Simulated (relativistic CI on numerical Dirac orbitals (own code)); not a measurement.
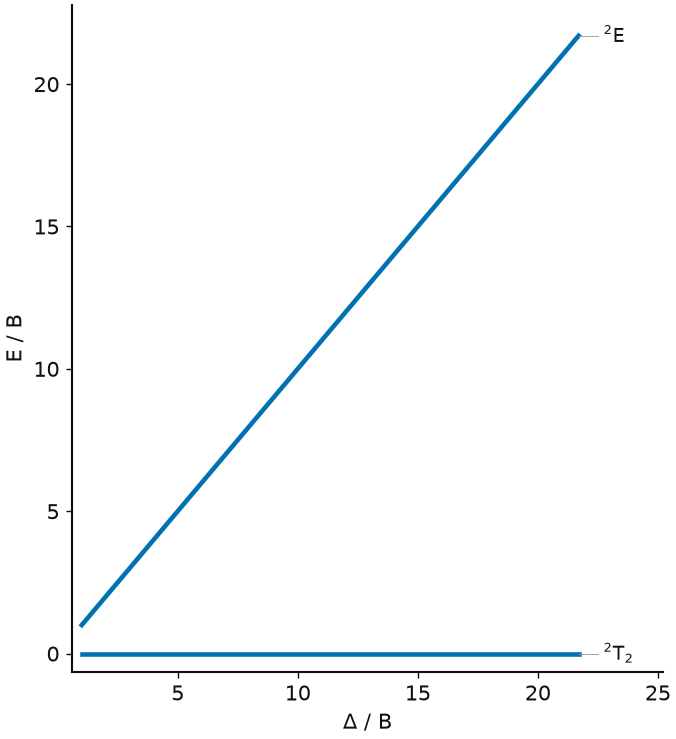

Term energies above the ground term against the cubic field splitting, with B = 360 cm⁻¹, C = 1,490 cm⁻¹. Parametric ligand-field model of a d shell (Racah B and C, crystal field, no spin-orbit coupling), computed by exact diagonalisation. Parity subscripts are left off.

For which dⁿ configuration and site is this Tanabe–Sugano diagram drawn?

d⁹ in a tetrahedral field (d¹ in an octahedral field gives the same diagram). The ground term is ²T₂ over the whole range. At Δ/B = 20.8 the lowest spin-allowed transitions from ²T₂ go to ²E at 7,490 cm⁻¹ (1340 nm).
